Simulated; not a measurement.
## Geometry relaxation of C5H15Al (part 2 of 2)

C5H15Al; RKS PBE/6-31G*. It belongs to a series of runs on one base structure; here: end point B relaxed.

Geometry of the input (Å):
```
Al 0.1146  -0.8517  -0.4831
C  -0.0350  -0.1490  2.6038
H  -1.0174  -0.0526  3.0896
H  0.7477  -0.3001  3.3629
H  0.1854  0.7796  2.0495
C  1.9114  -0.1899  -1.0313
H  2.5474  -1.0839  -1.1890
H  1.8329  0.3001  -2.0218
C  2.6256  0.7618  -0.0472
H  3.6447  1.0135  -0.3967
H  2.0807  1.7163  0.0658
H  2.7306  0.3238  0.9622
C  -1.5923  -0.0436  -1.1258
H  -2.4310  -0.6845  -0.7926
H  -1.7564  0.9338  -0.6293
C  -1.6588  0.1557  -2.6562
H  -2.6314  0.5748  -2.9767
H  -0.8740  0.8450  -3.0162
H  -1.5283  -0.7955  -3.2052
H  0.0429  -2.1397  0.4215
H  -0.0464  -1.0310  1.9288
```

Output, continued
```
Atom 16 at    -2.634386     0.888103    -2.573039 Å, force     0.000048     0.000279     0.001352 eV/Å
Atom 17 at    -0.965536     0.559449    -3.077840 Å, force    -0.001127    -0.000472    -0.000141 eV/Å
Atom 18 at    -2.059487    -0.787642    -2.689218 Å, force     0.000262     0.000261     0.000908 eV/Å
Atom 19 at    -0.061966    -2.527730    -0.471659 Å, force    -0.000676    -0.000583    -0.000874 eV/Å
Atom 20 at    -0.234811    -1.531257     1.949215 Å, force     0.001902     0.007489     0.000250 eV/Å
Dipole moment:     0.008678     0.162240     0.168795 e Å
```

Trajectory as extended XYZ (Å, eV, eV/Å), 5 of the 32 frames kept, from step=1 to step=32
```
21
Properties=species:S:1:pos:R:3:forces:R:3 step=1 energy=-12014.04021
Al    0.1146   -0.8517   -0.4831   -0.0206   0.4016  -0.2830
C    -0.0350   -0.1490    2.6038    0.0114   0.0182  -0.0094
H    -1.0174   -0.0526    3.0896   -0.0076   0.0003  -0.0016
H     0.7477   -0.3001    3.3629   -0.0037   0.0083  -0.0021
H     0.1854    0.7796    2.0495   -0.0019   0.0030   0.0076
C     1.9114   -0.1899   -1.0313   -0.0359  -0.0537  -0.0062
H     2.5474   -1.0839   -1.1890    0.0078   0.0010  -0.0154
H     1.8329    0.3001   -2.0218    0.0153   0.0094   0.0108
C     2.6256    0.7618   -0.0472    0.0316   0.0280  -0.0280
H     3.6447    1.0135   -0.3967    0.0040   0.0282   0.0295
H     2.0807    1.7163    0.0658   -0.0061   0.0037   0.0213
H     2.7306    0.3238    0.9622   -0.0091  -0.0100  -0.0262
C    -1.5923   -0.0436   -1.1258    0.0431  -0.0160   0.0120
H    -2.4310   -0.6845   -0.7926   -0.0056   0.0041  -0.0045
H    -1.7564    0.9338   -0.6293    0.0091   0.0051   0.0195
C    -1.6588    0.1557   -2.6562   -0.0159  -0.0172  -0.0081
H    -2.6314    0.5748   -2.9767    0.0101   0.0098  -0.0103
H    -0.8740    0.8450   -3.0162    0.0047  -0.0064   0.0107
H    -1.5283   -0.7955   -3.2052   -0.0077   0.0114  -0.0006
H     0.0429   -2.1397    0.4215   -0.0036  -0.6534  -0.0297
H    -0.0464   -1.0310    1.9288   -0.0193   0.2245   0.3138
21
Properties=species:S:1:pos:R:3:forces:R:3 step=9 energy=-12014.16384
Al    0.1902   -1.0179   -0.5846   -0.0049  -0.0251   0.0166
C    -0.1039   -0.0628    2.5233   -0.0285   0.0219   0.0163
H    -1.1505    0.1241    2.8163    0.0943  -0.0256  -0.0238
H     0.5580    0.0189    3.4013   -0.0497   0.0117  -0.0623
H     0.2020    0.6887    1.7749   -0.0041  -0.0184   0.0544
C     1.9673   -0.2376   -1.0436   -0.0024   0.0184  -0.0083
H     2.6797   -1.0684   -1.2118   -0.0033  -0.0030   0.0008
H     1.8677    0.2719   -2.0238    0.0042  -0.0025   0.0011
C     2.5778    0.7549   -0.0287   -0.0058  -0.0103   0.0072
H     3.5496    1.1562   -0.3732    0.0011  -0.0058  -0.0016
H     1.9187    1.6246    0.1472   -0.0041   0.0047  -0.0061
H     2.7560    0.2802    0.9530    0.0032   0.0057  -0.0010
C    -1.5020   -0.0627   -1.0229   -0.0075   0.0116   0.0029
H    -2.3694   -0.6336   -0.6404    0.0113  -0.0050   0.0010
H    -1.5324    0.9116   -0.4947    0.0199  -0.0126   0.0027
C    -1.6714    0.1889   -2.5393   -0.0053   0.0173   0.0112
H    -2.5963    0.7523   -2.7648   -0.0038  -0.0011  -0.0109
H    -0.8302    0.7726   -2.9550    0.0005   0.0041  -0.0066
H    -1.7265   -0.7535   -3.1141    0.0019  -0.0142   0.0000
H     0.1285   -2.5378   -0.0246   -0.0012   0.0225  -0.0067
H    -0.0198   -1.0874    2.1187   -0.0158   0.0057   0.0130
21
Properties=species:S:1:pos:R:3:forces:R:3 step=17 energy=-12014.17106
Al    0.2106   -1.0123   -0.5731   -0.0062  -0.0273  -0.0291
C    -0.1338   -0.1424    2.4746   -0.0203   0.0237   0.0101
H    -1.2204    0.0277    2.5320    0.0564  -0.0074  -0.0028
H     0.3128   -0.0761    3.4801   -0.0214   0.0002  -0.0482
H     0.3264    0.6281    1.8331   -0.0113  -0.0180   0.0318
C     2.0142   -0.2804   -1.0077    0.0192   0.0330   0.0188
H     2.7394   -1.1165   -1.0485   -0.0139   0.0175   0.0049
H     1.9617    0.1157   -2.0444    0.0010  -0.0170   0.0298
C     2.5614    0.8312   -0.0827   -0.0108  -0.0245  -0.0196
H     3.5392    1.2159   -0.4288   -0.0004   0.0019  -0.0011
H     1.8773    1.6984   -0.0297    0.0029  -0.0092  -0.0023
H     2.7088    0.4688    0.9510   -0.0031   0.0069  -0.0142
C    -1.4457    0.0220   -0.9645   -0.0012   0.0155   0.0152
H    -2.3164   -0.4743   -0.4943    0.0108   0.0072  -0.0057
H    -1.3839    1.0263   -0.4999   -0.0018  -0.0115  -0.0092
C    -1.6984    0.1849   -2.4821    0.0103  -0.0061  -0.0031
H    -2.6179    0.7642   -2.6904    0.0031  -0.0017  -0.0020
H    -0.8662    0.7134   -2.9833   -0.0142  -0.0107   0.0072
H    -1.8169   -0.7901   -2.9916    0.0022   0.0148   0.0136
H     0.0863   -2.5631   -0.1197    0.0003   0.0196   0.0015
H     0.0544   -1.1583    2.0830   -0.0014  -0.0068   0.0046
21
Properties=species:S:1:pos:R:3:forces:R:3 step=24 energy=-12014.19393
Al    0.2179   -0.9763   -0.5677    0.0281   0.0221   0.0070
C    -0.1360   -0.3861    2.4634   -0.0297  -0.0066  -0.0034
H    -1.1890   -0.0810    2.3550    0.0623  -0.0215   0.0119
H     0.1378   -0.4147    3.5305   -0.0131  -0.0059  -0.0385
H     0.5161    0.3468    1.9584   -0.0127  -0.0232   0.0072
C     2.0904   -0.3502   -0.8291    0.1164   0.0037  -0.0817
H     2.8022   -1.1233   -0.4660   -0.0998   0.1153  -0.0442
H     2.2375   -0.3331   -1.9380   -0.0186  -0.0099   0.1896
C     2.4710    1.0357   -0.2580   -0.0968  -0.0123   0.0567
H     3.4833    1.3523   -0.5739   -0.0170   0.0075   0.0202
H     1.7649    1.8284   -0.5820    0.0960  -0.1191   0.0368
H     2.4680    1.0330    0.8527    0.0025   0.0101  -0.1748
C    -1.3394    0.2102   -0.9268   -0.0010  -0.0048  -0.0037
H    -2.2039   -0.1161   -0.3175   -0.0074   0.0011   0.0027
H    -1.1229    1.2504   -0.6165    0.0092  -0.0026   0.0029
C    -1.7359    0.1945   -2.4224    0.0014  -0.0065   0.0014
H    -2.6144    0.8351   -2.6274   -0.0024   0.0004   0.0004
H    -0.9183    0.5600   -3.0708   -0.0011   0.0002   0.0014
H    -1.9961   -0.8223   -2.7702   -0.0021   0.0011   0.0000
H    -0.0410   -2.5567   -0.3313   -0.0071   0.0039  -0.0112
H     0.0008   -1.4035    2.0504   -0.0070   0.0471   0.0191
21
Properties=species:S:1:pos:R:3:forces:R:3 step=32 energy=-12014.21423
Al    0.2296   -0.9383   -0.5674    0.0010  -0.0037  -0.0049
C    -0.1206   -0.5534    2.4512    0.0001  -0.0017   0.0000
H    -1.0847   -0.0247    2.4528    0.0059  -0.0028   0.0020
H     0.2078   -0.7425    3.4847   -0.0039   0.0009  -0.0011
H     0.6436    0.0714    1.9578   -0.0033  -0.0047  -0.0009
C     2.1283   -0.3515   -0.6522    0.0076   0.0091   0.0014
H     2.7252   -0.9630    0.0540   -0.0061   0.0046  -0.0039
H     2.5001   -0.6574   -1.6541   -0.0029   0.0014   0.0090
C     2.4149    1.1473   -0.4364   -0.0062  -0.0089   0.0024
H     3.4865    1.3930   -0.5616   -0.0049   0.0044   0.0014
H     1.8505    1.7787   -1.1461    0.0084  -0.0061   0.0054
H     2.1281    1.4785    0.5793    0.0025  -0.0017  -0.0127
C    -1.3033    0.2837   -0.9085    0.0001   0.0019  -0.0011
H    -2.1520    0.0027   -0.2551    0.0014   0.0004   0.0007
H    -1.0421    1.3247   -0.6384   -0.0002   0.0013  -0.0003
C    -1.7628    0.2329   -2.3848    0.0001  -0.0014   0.0011
H    -2.6344    0.8881   -2.5730    0.0000   0.0003   0.0014
H    -0.9655    0.5594   -3.0778   -0.0011  -0.0005  -0.0001
H    -2.0595   -0.7876   -2.6892    0.0003   0.0003   0.0009
H    -0.0620   -2.5277   -0.4717   -0.0007  -0.0006  -0.0009
H    -0.2348   -1.5313    1.9492    0.0019   0.0075   0.0003
```

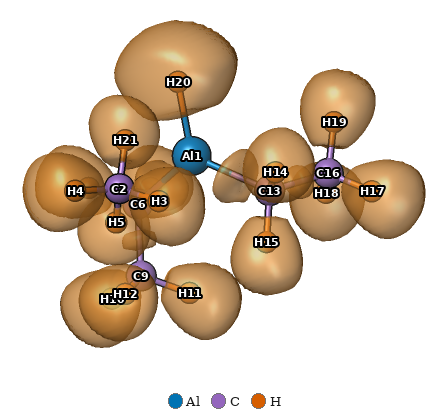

Fig. 1: Isosurface of the electron localisation function at 0.85 (orange), seen at an oblique angle. Only the valence region is drawn (cores and ρ < 0.01 e/Å³ removed). The ELF exceeds this value in two regions between bonded Al–C atoms (shared pairs), two regions between bonded C–C atoms (shared pairs) and 15 regions around hydrogen nuclei. Profiles from the grid: C2···Al1 (3.06 Å): the ELF is only about 0.10 between them. C–C (1.54 Å): the ELF peaks at about 0.95 between the atoms (a shared electron pair).

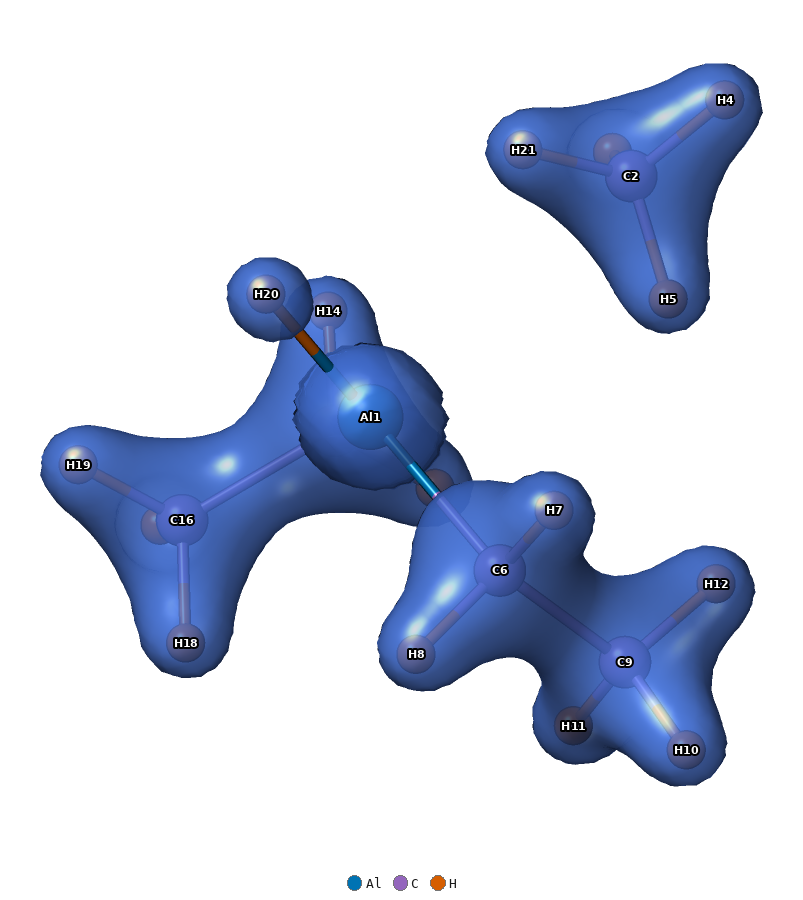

Fig. 2: Isosurface of the total electron density at 0.8 e/Å³ (blue), seen at an oblique angle. At this value the surface falls into five separate pieces. It is pinched off along the C···Al (3.06 Å) and C–Al (1.99 Å) contacts. On the grid the lowest density along these lines, outside the cores, is 0.06 e/Å³ (C···Al, 3.06 Å), 1.6 e/Å³ (C–C, 1.54 Å), 0.58 e/Å³ (C–Al, 1.99 Å) and 1.8 e/Å³ (C–H, 1.10 Å).

Summary

- outcome: converged
- total energy: −12014.2143 eV
- mean-field energy: −12014.2143 eV
- largest force (length of the vector) at the end: 0.013 eV/Å
- wall time: 63 s (CPU time 4 min)
- peak memory: 0.19 GiB

Hardware: 4 threads of Arm Neoverse V2. The host was shared, and the program was a development build.
